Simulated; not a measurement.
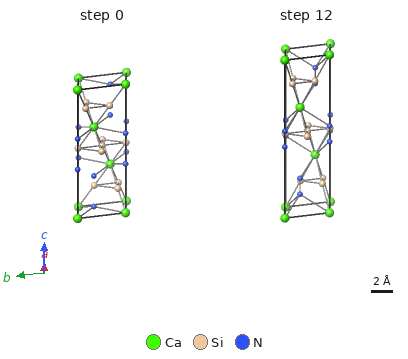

The structure of a crystal of CaSi$_{3}$N$_{2}$ (a generated structure, set up in R-3m) before (left) and after (right) a relaxation, at one scale.

A ball-and-stick model of the conventional cell (3 times the calculation's cell), seen from a free direction. Lengths and directions refer to the drawn axes.

Computed with DFT PBE, scalar-relativistic, plane waves, PAW. (plane-wave cutoff 420 eV; k-point mesh 12 × 12 × 12; occupations gaussian; smearing width 0.1 eV; collinear spin; cell and atoms relaxed; force threshold 0.01 eV/Å; at most 80 steps)

Question: Summarise the run.

Answer: The run was cut off at its time limit before the relaxation converged, so the last structure is only a point on the way. The largest moves relative to the cell, 1.07 Å, are those of N atoms. Ca and Si stay in place. Cell: a = b 5.264 → 4.906 Å (−6.8 %), c 12.616 → 15.499 Å (+22.9 %). Volume +6.7 %. Near-neighbour distances that change, for instance: N–N 2.999 → 1.552 Å, Ca–Si 2.594 → 2.946 Å, Ca–N 3.098 → 3.360 Å, Si–Si 2.632 → 2.453 Å. New near contacts form: N–N (3.00 → 1.55 Å). Among the angles between lasting bonds that change: Si–Ca–Si 119.0° → 130.8°, Ca–Si–Si 120.5° → 114.6°, Ca–Si–Si 59.5° → 65.4°. The space group stays R-3m (No. 166). Over 12 geometry steps the energy falls by 879 meV per atom. The largest force component goes from 0.36 to 2.7 eV/Å. The pressure goes from −0.78 to −0.01 GPa. The program noted that the starting moments weren't kept.

The PBE cell relaxation behind this (6 atoms in its input) was stopped at its time limit after 27 min of wall time on one thread of Intel Xeon at 2.7 GHz, with a peak memory of 0.9 GiB. Launch command: `dft run input.yaml --threads 1 --pin off --max-ram 2560MiB --backend cpu --events-out ev --progress --plain --runs-dir out`. The host was shared, so the time is rough. The program was a development build.
